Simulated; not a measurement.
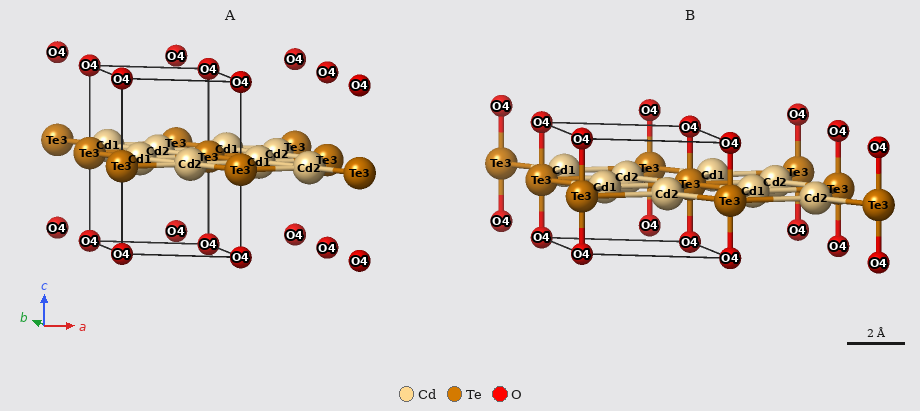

Two geometries of crystalline Cd₂TeO (a generated structure, set up in P6/mmm) (coarse preliminary run), drawn at one scale. One is the start of a relaxation, the other its converged end. The picture is a ball-and-stick view of the cell of the calculation, repeated 2 × 2 × 1 with one cell outlined, seen slightly off an axis.

Theory: DFT PBE, scalar-relativistic, plane waves, PAW. Settings: plane-wave cutoff 420 eV; k-point mesh 6 × 6 × 4; occupations gaussian; smearing width 0.1 eV; no spin polarisation; cell and atoms relaxed; force threshold 0.04 eV/Å; at most 70 steps.

Question: Which of the two is the end point?

Answer: Structure B is the relaxed one. The energy falls by 8.478 eV per cell of the calculation in 13 accepted moves (16 points after the start). All forces vanish by symmetry, so only the cell relaxes. The pressure goes from 32.11 to 0.06 GPa. At 3 points the geometry stayed and the basis and grid were re-selected for the new cell (energy shift of 0.270 eV per cell of the calculation at most each time). The atoms keep their places relative to the cell (all moves are under 0.005 Å). The volume changes by +2.4 %, with a = b 4.373 → 5.458 Å (+24.8 %), c 6.280 → 4.127 Å (−34.3 %). Near-neighbour distances that change, for instance: Te3–O4 3.140 → 2.064 Å, Cd1–Te3 2.525 → 3.151 Å, Cd1–Cd2 2.525 → 3.151 Å. New bonds form: Te3–O4 (3.14 → 2.06 Å). The space group stays P6/mmm (No. 191).

Timing: the PBE cell relaxation behind this (4 atoms in its input) needed 2 min (wall time) on one thread of AMD EPYC (Zen 3), with a peak memory of 0.44 GiB. The command was `dft run input.yaml --threads 1 --pin off --max-ram 2560MiB --backend cpu --events-out ev --progress --plain --runs-dir out`. The host was shared, so the time is rough. The program was a development build.
